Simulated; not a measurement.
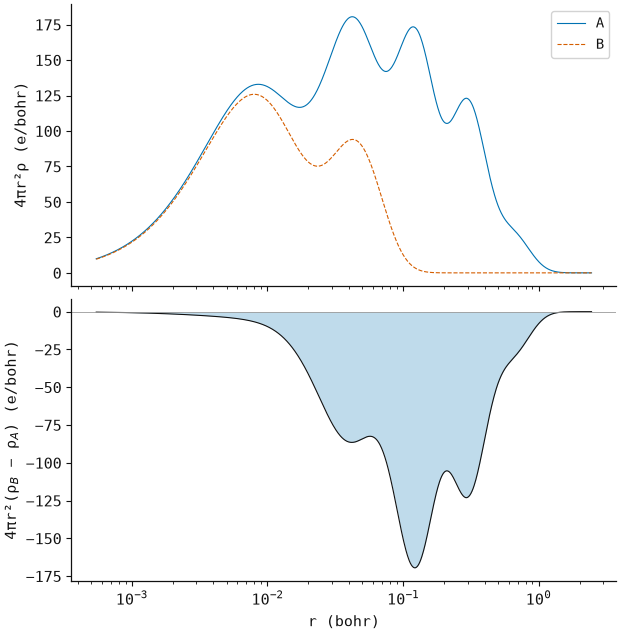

Two charge states of uranium were computed: U²¹⁺ in [Xe] 4f14 5d3 (high spin); U⁸⁵⁺ in [He] 2s2 2p3 (high spin). Method: scalar-relativistic Kohn-Sham, exchange-only LDA, spin-polarised, spherical densities, point nucleus; computed with the in-house radial solver.

The plot shows both radial densities and the radial density of run B less that of run A; on the logarithmic r axis, areas aren't charges.

**Which run is A and which is B? Where does the charge move?**

A is U²¹⁺ in [Xe] 4f14 5d3 (high spin); B is U⁸⁵⁺ in [He] 2s2 2p3 (high spin). B holds hardly more charge than A anywhere and 64 electrons fewer where it is negative (most at r = 0.12 bohr), a net change of −64. The energy of B less that of A is 344.3 keV.

Timing: of two timed runs behind this, the shorter needed 0.1 s of wall time and the longer 0.46 s, on one thread (processor not recorded).
